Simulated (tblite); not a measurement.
# C4H11NO3Si: the cost of one run

Programs: tblite 0.8.0 and PySCF 2.14.0, with density-fitted response routines of our own. Each step states its level of theory. These are calculated values for one molecule in the gas phase, unless marked as measured. Atoms count from 0, in the outputs and in this text.

## 1. Starting geometry

20 atoms, charge 0, multiplicity 1; geometry from: force field or distance geometry start.

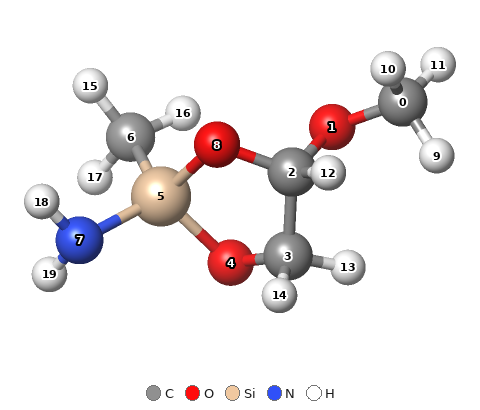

As it starts; carbon grey, oxygen red, silicon light orange, nitrogen blue, hydrogen white, atoms numbered.

## 2. Relaxing the molecule with GFN2-xTB

Job settings and geometry (Å):

```
{"job": {"kind": "relax", "xc": "GFN2-xTB", "basis": "xTB"}, "charge": 0, "multiplicity": 1}
C      2.902400     0.815500     0.388900
O      1.531000     0.872700     0.060700
C      1.054900    -0.432900     0.227300
C      0.626800    -0.934000    -1.127200
O     -0.580300    -0.403400    -1.472100
Si    -1.374600    -0.264100     0.031300
C     -2.131400     1.420400     0.116400
N     -2.561700    -1.523200     0.324600
O     -0.016000    -0.478100     1.079800
H      3.391800     0.102200    -0.310200
H      3.018900     0.420200     1.420100
H      3.373900     1.800500     0.317400
H      1.891900    -1.063500     0.557700
H      1.421900    -0.571400    -1.837900
H      0.635200    -2.032800    -1.107000
H     -2.562700     1.664100     1.136800
H     -1.382900     2.192100    -0.138100
H     -2.991200     1.418100    -0.602300
H     -2.921900    -1.583400     1.300200
H     -3.331200    -1.408300    -0.369500
```

On the command line:

```sh
$ OMP_NUM_THREADS=1 python probes_run.py task.json out
```

One launch serves the whole session: the jobs run in the order shown.

**Question.** How long does this first job take on 1 thread of Arm Neoverse V1, shared host, and how much memory does it need?

About 2.4 s, with a peak of 0.18 GiB.
